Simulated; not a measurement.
## Random alloy of the bcc W-Ti line, x = 0.5 (64 atoms): geometry optimisation

Wanted: the relaxed structure of random alloy of the bcc W-Ti line, x = 0.5 (64 atoms) and its electronic structure.

Method: Kohn-Sham DFT, PBE, PAW (set soft_2), plane waves.

### 1. Starting point

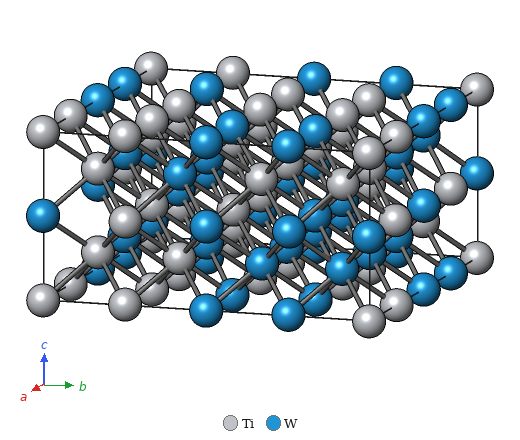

The cell as given, slightly off an axis (titanium light grey, tungsten blue). Some periodic images of atoms are drawn too.

The cell holds 64 atoms: 32 Ti and 32 W. Cell: a = 12.870 Å, b = 12.870 Å, c = 6.435 Å, α = 90.0°, β = 90.0°, γ = 90.0°. It derives from W (bcc W-Ti) and Ti, repeated 4×4×2. Bcc W-Ti: 64 atoms, 32 of 64 W sites given to Ti at random, cell and internal coordinates interpolated linearly between the end members (Vegard's rule); not relaxed, displaced by a Gaussian of 0.02 Å. Lattice constants are starting values near those of PBE.

What the set-up can't give: The host structure and its lattice constant were typed by rule, without a check against the phase diagram. Spin–orbit coupling is left out, which matters for the levels of the heavy elements.

### 2. Single point at the start

A single point comes first, to see the forces before anything moves.

File input.yaml:

```yaml
crystal:
  lattice:
    - [12.87, 0.0, 0.0]
    - [0.0, 12.87, 0.0]
    - [0.0, 0.0, 6.435]
  atoms:
    - { symbol: Ti, position: [0.00252, 0.99905, 0.99836] }
    - { symbol: Ti, position: [0.12333, 0.12634, 0.24285] }
    - { symbol: W, position: [0.00271, 0.99882, 0.50099] }
    - { symbol: Ti, position: [0.12461, 0.12727, 0.7436] }
    - { symbol: Ti, position: [0.9995, 0.2494, 0.00352] }
    - { symbol: W, position: [0.12329, 0.37473, 0.24727] }
    - { symbol: Ti, position: [7.0e-05, 0.25091, 0.49658] }
    - { symbol: Ti, position: [0.12678, 0.3764, 0.75156] }
    - { symbol: W, position: [0.0014, 0.49894, 0.99962] }
    - { symbol: W, position: [0.12355, 0.62458, 0.25165] }
    - { symbol: W, position: [0.99893, 0.49938, 0.49786] }
    - { symbol: Ti, position: [0.12369, 0.62396, 0.74996] }
    - { symbol: W, position: [0.99826, 0.75036, 0.00516] }
    - { symbol: Ti, position: [0.12615, 0.8747, 0.24724] }
    - { symbol: W, position: [0.99884, 0.75263, 0.50016] }
    - { symbol: W, position: [0.12401, 0.8753, 0.75653] }
    - { symbol: W, position: [0.25019, 0.00096, 0.00093] }
    - { symbol: W, position: [0.37445, 0.12322, 0.24891] }
    - { symbol: Ti, position: [0.24968, 0.00091, 0.50261] }
    - { symbol: Ti, position: [0.37645, 0.12544, 0.75275] }
    - { symbol: W, position: [0.24883, 0.25195, 0.00159] }
    - { symbol: Ti, position: [0.37454, 0.37576, 0.24977] }
    - { symbol: W, position: [0.25176, 0.25236, 0.50679] }
    - { symbol: Ti, position: [0.37283, 0.37276, 0.74843] }
    - { symbol: Ti, position: [0.25025, 0.50136, 0.00098] }
    - { symbol: W, position: [0.37186, 0.62452, 0.25257] }
    - { symbol: W, position: [0.25036, 0.50118, 0.49931] }
    - { symbol: Ti, position: [0.37469, 0.62529, 0.75127] }
    - { symbol: Ti, position: [0.25031, 0.75018, 0.99792] }
    - { symbol: W, position: [0.37559, 0.87519, 0.25351] }
    - { symbol: Ti, position: [0.25186, 0.75029, 0.49883] }
    - { symbol: W, position: [0.37401, 0.87566, 0.75024] }
    - { symbol: W, position: [0.49947, 7.0e-05, 0.99807] }
    - { symbol: W, position: [0.62608, 0.12431, 0.25381] }
    - { symbol: W, position: [0.50063, 0.00092, 0.4966] }
    - { symbol: W, position: [0.62526, 0.12615, 0.74704] }
    - { symbol: Ti, position: [0.49959, 0.25005, 0.99573] }
    - { symbol: W, position: [0.62549, 0.37631, 0.24733] }
    - { symbol: W, position: [0.50054, 0.24796, 0.49988] }
    - { symbol: W, position: [0.62249, 0.37674, 0.75127] }
    - { symbol: Ti, position: [0.49996, 0.4988, 0.00396] }
    - { symbol: W, position: [0.62806, 0.62211, 0.25384] }
    - { symbol: Ti, position: [0.50253, 0.50053, 0.49627] }
    - { symbol: Ti, position: [0.62634, 0.62472, 0.74812] }
    - { symbol: Ti, position: [0.49809, 0.75086, 0.00246] }
    - { symbol: W, position: [0.62403, 0.87581, 0.24644] }
    - { symbol: W, position: [0.50125, 0.75007, 0.49942] }
    - { symbol: Ti, position: [0.62484, 0.87635, 0.75233] }
    - { symbol: Ti, position: [0.75082, 0.00021, 0.00024] }
    - { symbol: Ti, position: [0.87596, 0.12536, 0.25212] }
    - { symbol: Ti, position: [0.74952, 0.99622, 0.50323] }
    - { symbol: Ti, position: [0.8784, 0.12569, 0.74969] }
    - { symbol: Ti, position: [0.74979, 0.24981, 5.0e-05] }
    - { symbol: Ti, position: [0.87326, 0.3742, 0.2469] }
    - { symbol: Ti, position: [0.75039, 0.24954, 0.50154] }
    - { symbol: W, position: [0.87473, 0.37653, 0.75066] }
    - { symbol: W, position: [0.7534, 0.49705, 0.99799] }
    - { symbol: W, position: [0.8764, 0.62893, 0.24923] }
    - { symbol: Ti, position: [0.75007, 0.49965, 0.50414] }
    - { symbol: Ti, position: [0.87455, 0.62606, 0.74901] }
    - { symbol: W, position: [0.74802, 0.75049, 0.00156] }
    - { symbol: W, position: [0.87701, 0.87483, 0.24808] }
    - { symbol: W, position: [0.75087, 0.75037, 0.50087] }
    - { symbol: Ti, position: [0.87489, 0.8768, 0.75115] }
kpoints:
  mp_grid: { grid: [2, 2, 3] }
hamiltonian:
  xc: pbe
scf:
  occupations: { method: fermi_dirac, width: 0.1 }
output:
  forces: true
```

Launch:

```bash
$ dft run input.yaml --threads 8 --pin off --max-ram 15872MiB --backend cpu --events-out ev --progress --plain --runs-dir out
```

Numbers of over 12 decimals in the logs are rounded to 6 here.

Log:

```text
Engine: dft, aarch64-unknown-linux-gnu
Pseudopotentials: kind: paw
Pseudopotential: Ti, paw, valence charge 12, recommended cutoff 420 eV (normal), Ti.paw
Pseudopotential: W, paw, valence charge 14, recommended cutoff 420 eV (normal), W.paw
[... 5 lines on functional and potentials left out ...]
Crystal: 64 atoms, lattice volume = 1065.873 Å³
Basis set: ecut = 420 eV, 20893 PW (Γ), exchange–correlation on 180×180×90 points (8 copies of the dense FFT grid, shifted against one another)
Bands: 500, of which v1, the nominal top of the filled ones, is band 416 counted from 1 (415 counted from 0)
Symmetry: 1 space group operations
Space group: P1 (ITA 1), of the structure as read, at distance tolerance 1.0e-4 Å
k-points: 8 of 12 (time reversal used)
[... 5 lines on functional and potentials left out ...]
Initial density: superposition of atomic densities (neutral atoms: chi_scale 0, normalization atom), corrected by the library's trained network
Initial wavefunctions: pseudopotential atomic-orbital guess
Functional: x = pbe(κ = 0.804, μ = 0.219515), c = pbe(β = 0.066725)
SCF iter   1: F=—  HF=-412303.850583 eV  |F-HF|=—  |Δ(HF+E_count)|=         —  Δρ=7.72e-3  dr2=2.56e0  ethr=1.77e-3  ⟨swp⟩=8.4  Hψ=18635  notcnv=0
preconditioner: auto → Kerker (q_TF=auto, 2.618 Å⁻¹)  [metal: Δε(μ)=0.002 eV  Ē_g=3.616 eV  σ=0.100 eV  W_gap=0.01  n_scr=300 (ndim 8)  ℏωp=20.3 eV  f_vac=0.000  D(μ)=90.20/eV (n_scr^D=1036)]
SCF iter   2: F=—  HF=-412303.732820 eV  |F-HF|=—  |Δ(HF+E_count)|=   1.18e-1  Δρ=3.61e-3  dr2=5.85e-1  ethr=3.08e-4  ⟨swp⟩=1.1  Hψ=4613  notcnv=0
SCF iter   3: F=—  HF=-412303.696885 eV  |F-HF|=—  |Δ(HF+E_count)|=   3.59e-2  Δρ=6.57e-4  dr2=6.04e-3  ethr=7.04e-5  ⟨swp⟩=1.0  Hψ=4000  notcnv=0
SCF iter   4: F=—  HF=-412303.696395 eV  |F-HF|=—  |Δ(HF+E_count)|=   4.91e-4  Δρ=2.14e-4  dr2=8.06e-4  ethr=7.25e-7  ⟨swp⟩=2.4  Hψ=5935  notcnv=0  defer=2
SCF iter   5: F=—  HF=-412303.696293 eV  |F-HF|=—  |Δ(HF+E_count)|=   1.01e-4  Δρ=3.99e-5  dr2=2.08e-5  ethr=9.69e-8  ⟨swp⟩=2.2  Hψ=5437  notcnv=0  defer=1
SCF iter   6: F=—  HF=-412303.696259 eV  |F-HF|=—  |Δ(HF+E_count)|=   3.42e-5  Δρ=1.34e-5  dr2=2.13e-6  ethr=2.50e-9  ⟨swp⟩=2.2  Hψ=7245  notcnv=0  defer=2
SCF iter   7: F=—  HF=-412303.696259 eV  |F-HF|=—  |Δ(HF+E_count)|=   2.30e-7  Δρ=2.94e-6  dr2=1.40e-7  ethr=2.56e-10  ⟨swp⟩=2.2  Hψ=5084  notcnv=0  defer=1
SCF iter   8: F=-412303.696259 eV  HF=-412303.696259 eV  |F-HF|=6.69e-9  |Δ(HF+E_count)|=   1.14e-8  Δρ=7.11e-7  dr2=8.54e-9  ethr=1.20e-11  ⟨swp⟩=3.0  Hψ=10509  notcnv=0
SCF 1 converged in 8 iterations: F = -412303.696259 eV  dr2 = 8.54e-9
  greatest PAW one-centre occupation: 1.000 electrons in one spin orbital (limit 2), on the W atom at site 15 (counted from 0), in its partial waves of l = 0
SCF converged after 8 iterations
Free energy (F): -412303.696259 eV
Harris-Foulkes:  -412303.696259 eV  (|F-HF|=6.69e-9)
Internal energy: -412300.732271 eV  (E = F + TS)
E sigma→0 (E₀):  -412302.214265 eV
Entropy (-TS):   -2.963988 eV (-46.312 meV/atom)
Fermi energy:    17.180735 eV
--- Per-component energies (eV) ---
  E_band       = -8121.319630
  E_kinetic    = 23068.544815
  E_local      = -46191.732806  (includes V_loc(G=0)·N_el)
  E_nonlocal   = 283.966089
  E_hartree    = 17849.376660
  E_xc         = -11640.644487
  E_vxc        = -11518.306098  (∫ρ·V_xc dr)
  E_paw        = -307519.643695  (= ΣΔE_a)
  E_vpaw       = -9462.544030  (= ΣTr[D̂ρ^β])
  E_aug_tail   = 0.002026  (compensation charges beyond the density's cutoff)
  E_ewald      = -88150.600872
  E_smearing   = -2.963988  (= −TS)
  E_closure    = -0.000000  (closes the sum)
  Σ components = -412303.696259   (vs F -412303.696259, Δ=0.00e0)
--- Forces (eV/Å), atoms counted from 1 ---
  atom   1  Ti    -0.25651706    -0.08396321     0.03036802
  atom   2  Ti     0.58813205    -0.13015766     0.47444772
  atom   3  W     -0.18987860    -0.19923902    -0.07616473
  atom   4  Ti     0.63232584     0.02443700     0.29650110
  atom   5  Ti    -0.17537856     0.54262877    -0.19883078
  atom   6  W      0.62619722     0.23983409     0.37545729
  atom   7  Ti    -0.12480939     0.43427305    -0.07855065
  atom   8  Ti     0.12907372    -0.00694631    -0.24974412
  atom   9  W     -0.15259531    -0.00246823     0.31243857
  atom  10  W     -0.63128628     0.10112270     0.19076976
  atom  11  W     -0.18410185    -0.14113228    -0.05269799
  atom  12  Ti    -0.59580095    -0.29323507    -0.26629226
  atom  13  W      0.54594977     0.37518746    -0.15184827
  atom  14  Ti    -0.33164175     0.18935481     0.14957391
[...]
atom  63  W     -0.26158412     0.10152058    -0.70147783
  atom  64  Ti     0.09843461    -0.71745423    -0.13709574
  max |Σ_I F_I| component: 1.33e-5 eV/Å
```

Wall time 94 s (8 threads of Arm Neoverse V2, shared host); peak memory 9.4 GiB; 12 min of CPU time.

Reading the cycles: dr2 is the Hartree energy of the density residual (eV), the measure of convergence; HF is the Harris–Foulkes estimate of the energy, which meets the free energy F at convergence.

The program notes that it cut back its work space to fit the memory limit.

The run gave:

```
free energy            : -412303.6963 eV
free energy per atom   : -6442.2453 eV/atom
SCF cycles             : 8
r.m.s. force component : 0.3931 eV/Å
longest force          : 1.089 eV/Å
Fermi energy           : 17.18 eV
```

The r.m.s. force component of 0.39 eV/Å sets the starting point.

Length of the force by element:

```csv
element,coordination,atoms,mean length of the force (eV/Å),spread,least,most
Ti,all,32,0.615,0.175,0.272,1.02
W,all,32,0.671,0.260,0.181,1.09
```

### 3. Cell and atoms relaxed

The cell is relaxed with the atoms, since the starting lattice needn't suit this functional.

Changes to input.yaml since step 2:

```diff
@@ -15 +15,5 @@
   forces: true
+relax:
+  f_tol: 0.04
+  max_steps: 150
+  cell: {}
```

Log:

```text
[...]
Crystal: 64 atoms, lattice volume = 1065.873 Å³
Basis set: ecut = 420 eV, 20893 PW (Γ), exchange–correlation on 180×180×90 points (8 copies of the dense FFT grid, shifted against one another)
Bands: 500, of which v1, the nominal top of the filled ones, is band 416 counted from 1 (415 counted from 0)
Symmetry: 1 space group operations
[...]
k-points: 8 of 12 (time reversal used)
[...]
SCF iter   1: F=—  HF=-412303.850585 eV  |F-HF|=—  |Δ(HF+E_count)|=         —  Δρ=7.72e-3  dr2=2.56e0  ethr=1.77e-3  ⟨swp⟩=8.4  Hψ=18635  notcnv=0
[...]
SCF iter   8: F=-412303.696259 eV  HF=-412303.696259 eV  |F-HF|=6.93e-9  |Δ(HF+E_count)|=   1.15e-8  Δρ=7.11e-7  dr2=8.61e-9  ethr=1.20e-11  ⟨swp⟩=3.0  Hψ=10508  notcnv=0
SCF 1 converged in 8 iterations: F = -412303.696259 eV  dr2 = 8.61e-9
[...]
relax step   1: F+E_penalty+E_count = -412303.69625886 eV  Δ(F+E_penalty+E_count) = +0.000e0 eV  max|allowed force component| = 1.027e0 eV/Å  Δτ_max = 0.0000 Å  P = -4.619 GPa  Ω = 1065.873 Å³  (8 SCF iters, dr2 threshold 1.00e-7 eV, accepted)
[... from here on, the SCF cycles and remarks between the steps are left out ...]
relax step   2: F+E_penalty+E_count = -412300.72174470 eV  Δ(F+E_penalty+E_count) = +2.975e0 eV  max|allowed force component| = 2.672e0 eV/Å  Δτ_max = 0.1949 Å  P = +15.560 GPa  Ω = 985.296 Å³  energy of the carried Pulay correction = +2.098e-2 eV  (7 SCF iters, dr2 threshold 6.40e-6 eV, rejected (line search))
relax step   3: F+E_penalty+E_count = -412305.35610891 eV  Δ(F+E_penalty+E_count) = -1.660e0 eV  max|allowed force component| = 3.709e-1 eV/Å  Δτ_max = 0.0952 Å  P = -0.737 GPa  Ω = 1048.395 Å³  energy of the carried Pulay correction = +4.414e-3 eV  (10 SCF iters, accepted)
relax step   4: F+E_penalty+E_count = -412305.50885500 eV  Δ(F+E_penalty+E_count) = -1.527e-1 eV  max|allowed force component| = 1.577e-1 eV/Å  Δτ_max = 0.1000 Å  P = -0.410 GPa  Ω = 1047.779 Å³  energy of the carried Pulay correction = +4.571e-3 eV  (6 SCF iters, dr2 threshold 6.40e-6 eV, accepted)
relax step   5: F+E_penalty+E_count = -412305.48079093 eV  Δ(F+E_penalty+E_count) = +2.806e-2 eV  max|allowed force component| = 2.030e-1 eV/Å  Δτ_max = 0.0798 Å  P = +0.106 GPa  Ω = 1047.421 Å³  energy of the carried Pulay correction = +4.662e-3 eV  (6 SCF iters, dr2 threshold 1.55e-6 eV, rejected (line search))
relax step   6: F+E_penalty+E_count = -412305.55726632 eV  Δ(F+E_penalty+E_count) = -4.841e-2 eV  max|allowed force component| = 2.990e-2 eV/Å  Δτ_max = 0.0389 Å  P = +0.075 GPa  Ω = 1046.161 Å³  energy of the carried Pulay correction = +4.983e-3 eV  (9 SCF iters, accepted)
relax step   7: F+E_penalty+E_count = -412305.56007808 eV  Δ(F+E_penalty+E_count) = -2.812e-3 eV  max|allowed force component| = 9.531e-3 eV/Å  Δτ_max = 0.0156 Å  P = -0.001 GPa  Ω = 1046.738 Å³  energy of the carried Pulay correction = +4.836e-3 eV  (6 SCF iters, dr2 threshold 1.14e-7 eV, accepted)
relax step   8: F+E_penalty+E_count = -412305.55503040 eV  Δ(F+E_penalty+E_count) = +5.048e-3 eV  max|allowed force component| = 9.518e-3 eV/Å  Δτ_max = 0.0000 Å  P = +0.003 GPa  Ω = 1046.738 Å³  stress off target by 8.63e-3 GPa  SCF on the basis re-selected at this cell (its energy is not comparable with the rows above)  (9 SCF iters)
basis re-selected at this cell: Δ(F+E_penalty+E_count) = +5.048e-3 eV, ΔP = +0.003 GPa vs the last step (what re-selecting the basis moved, of the pressure what is left beyond the Pulay correction that the steps carried, after the strain that the cell walked since its last selection, [...]
SCF converged after 9 iterations
Free energy (F): -412305.555030 eV
[...]
Internal energy: -412302.960164 eV  (E = F + TS)
E sigma→0 (E₀):  -412304.257597 eV
Entropy (-TS):   -2.594866 eV (-40.545 meV/atom)
Fermi energy:    17.568307 eV
[...]
--- Forces (eV/Å), atoms counted from 1 ---
  atom   1  Ti    -0.00353231    -0.00070680    -0.00216144
  atom   2  Ti     0.00086182    -0.00470109     0.00412524
  atom   3  W     -0.00165425    -0.00115270    -0.00312986
  atom   4  Ti     0.00265819     0.00407114     0.00323246
  atom   5  Ti    -0.00329833    -0.00463539     0.00021668
  atom   6  W      0.00951823     0.00024026    -0.00059539
  atom   7  Ti     0.00163350    -0.00284870     0.00323964
  atom   8  Ti     0.00052304    -0.00009929     0.00000382
  atom   9  W     -0.00029662    -0.00073516    -0.00219531
  atom  10  W      0.00574193     0.00323786     0.00044473
  atom  11  W     -0.00267314    -0.00193903     0.00278522
  atom  12  Ti    -0.00025895     0.00120376    -0.00359798
  atom  13  W     -0.00564187     0.00242854     0.00206044
  atom  14  Ti    -0.00511608     0.00396580    -0.00166547
[...]
atom  63  W      0.00274921     0.00290112    -0.00061714
  atom  64  Ti     0.00286445     0.00139128    -0.00273405
  max |Σ_I F_I| component: 7.93e-7 eV/Å
--- Stress (GPa, compression-positive) ---
        0.005345      -0.003084      -0.000343
       -0.003084      -0.004489       0.003767
       -0.000343       0.003767       0.006960
  P = ⅓ Tr σ = 0.0026 GPa (0.026 kbar)
--- Relaxed structure (7 steps of the walk, 5 accepted, 1 SCFs on fresh bases) ---
  F+E_penalty+E_count = -412305.55503040 eV   max|allowed force component| = 9.518e-3 eV/Å   (the final SCF, on the basis selected at the relaxed cell)
  cell:  # Å, volume = 1046.7381 Å³
    - [12.767494, 0.000355061, 0.015827]
    - [0.000355061, 12.782775, 0.00992255]
    - [0.00791352, 0.00496127, 6.413693]
  atoms:
    - { symbol: Ti, position: [-0.00462785, 1.000682, 0.994367] }
    - { symbol: Ti, position: [0.128257, 0.123975, 0.246936] }
    - { symbol: W, position: [0.00358594, 0.993805, 0.498923] }
    - { symbol: Ti, position: [0.132617, 0.126325, 0.751222] }
[...]
- { symbol: Ti, position: [0.872679, 0.870596, 0.744965] }
```

Elapsed: 14 min, on 8 threads; peak memory 9.5 GiB.

Step by step:

```csv
step,energy less that of the first step (eV),largest force component (eV/Å),pressure (GPa),volume (Å³)
1,0.0000,1.0268,-4.62,1065.87
2,2.9745,2.6725,15.56,985.30
3,-1.6598,0.3709,-0.74,1048.39
4,-1.8126,0.1577,-0.41,1047.78
5,-1.7845,0.2030,0.11,1047.42
6,-1.8610,0.0299,0.07,1046.16
7,-1.8638,0.0095,0.00,1046.74
8*,-1.8588,0.0095,0.00,1046.74
```

Relaxation steps marked * repeat the geometry before them on a plane-wave basis chosen anew for their cell, so energy and pressure can jump there. Relaxation steps 2, 5 were tried and not accepted.

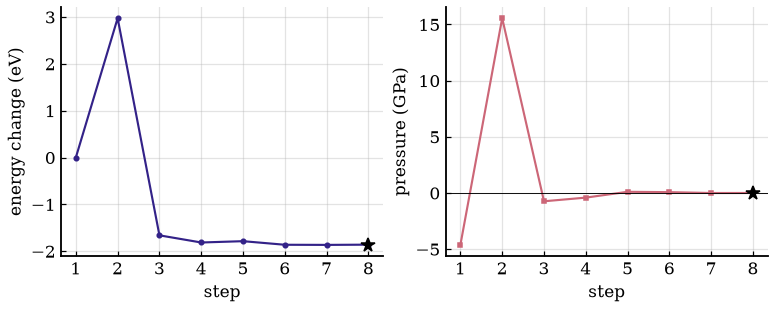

Energy and pressure along the relaxation. Stars mark steps on a basis chosen anew.

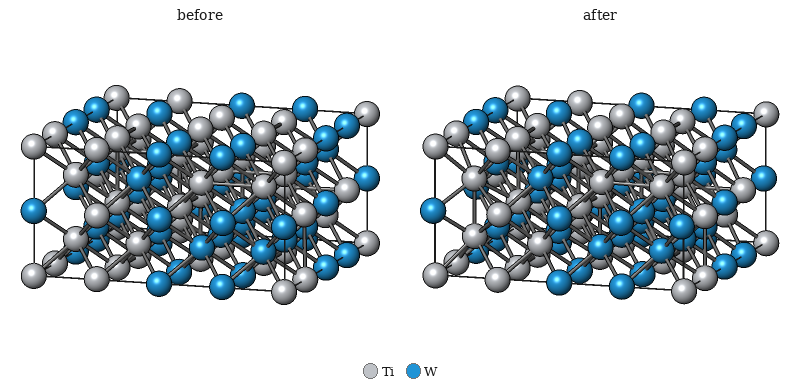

The structure before and after the relaxation, drawn at the same scale.

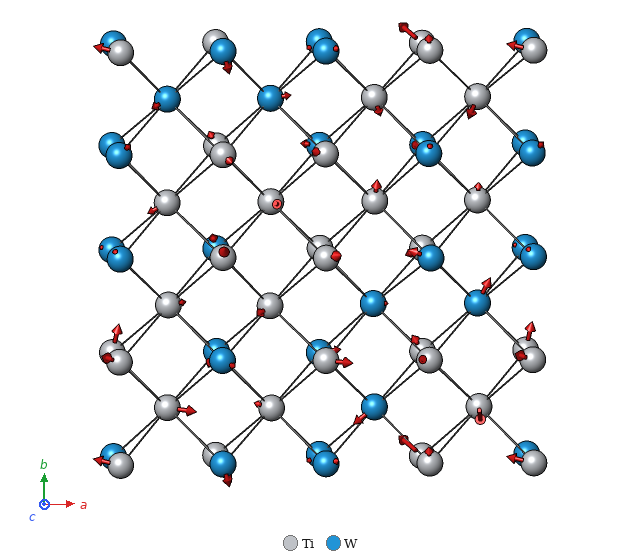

Displacements in the relaxation, exaggerated, measured against the changing cell; the longest in the cell stands for 0.22 Å. Drawn is a slice 4 Å thick, seen along the normal of the ab plane.

```csv
cell as run,before,after,change
a (Å),12.870,12.768,-0.8 %
b (Å),12.870,12.783,-0.7 %
c (Å),6.435,6.414,-0.3 %
α (°),90.00,89.91,-0.1 %
β (°),90.00,89.86,-0.2 %
volume (Å³/atom),16.65,16.36,-1.8 %
```

The atoms that moved most (Å, as changes of fractional coordinates times the final cell):

```csv
atom,dx,dy,dz,length
Ti52,0.021,-0.085,-0.206,0.224
Ti51,-0.086,0.070,-0.129,0.170
Ti50,0.097,-0.047,0.130,0.169
Ti22,-0.029,-0.078,0.093,0.125
Ti54,0.049,0.104,-0.028,0.118
Ti7,0.021,0.107,0.036,0.115
Ti4,0.102,-0.012,0.049,0.114
Ti19,0.057,-0.097,-0.008,0.113
```

The relaxation changed the energy by -29.0 meV/atom, and atoms moved by 0.08 Å r.m.s., 0.22 Å at most.

### 4. Local order after relaxation

Density 11.8 g/cm³, 16.36 Å³ an atom.

Pair distribution functions g(r), in bins of 0.2 Å:

```csv
r (Å),total,Ti-Ti,Ti-W,W-W
2.60,0.54,0.00,0.62,0.92
2.80,6.20,6.36,6.21,6.01
3.00,0.39,1.14,0.21,0.00
3.20,3.24,2.58,3.26,3.88
3.40,0.22,0.36,0.25,0.00
3.60,0.02,0.06,0.00,0.00
3.80,0.00,0.00,0.00,0.00
4.00,0.00,0.00,0.00,0.00
4.20,0.00,0.00,0.00,0.00
4.40,1.54,1.57,1.66,1.26
4.60,2.23,2.06,2.27,2.36
4.80,0.05,0.04,0.05,0.04
5.00,0.02,0.09,0.00,0.00
5.20,2.69,2.48,2.78,2.73
5.40,3.31,3.50,3.27,3.23
5.60,1.20,1.09,1.25,1.21
5.80,0.02,0.00,0.04,0.00
6.00,0.00,0.00,0.00,0.00
6.20,0.08,0.08,0.11,0.02
6.40,0.82,0.93,0.65,1.05
6.60,0.05,0.06,0.08,0.00
6.80,0.39,0.47,0.46,0.17
7.00,3.39,3.47,3.31,3.47
7.20,2.44,2.12,2.58,2.49
7.40,0.05,0.09,0.05,0.02
7.60,0.07,0.12,0.08,0.00
7.80,2.12,1.78,2.26,2.18
```

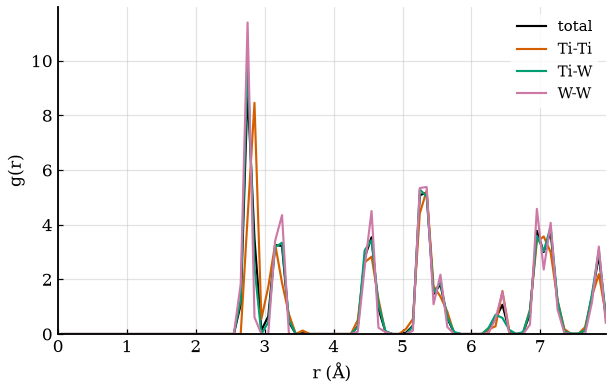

Pair distribution functions.

(Continued in part 2 of 2.)

[Logs are printed without paths, hosts, clocks, repeated set-up lines and the standing remarks that a program may print on its own settings, such as how far it seeks lower states.]

[Hosts, paths, dates, database ids (printed as entryN), source tags and the programs' standing remarks are cut or masked in the printed files.]
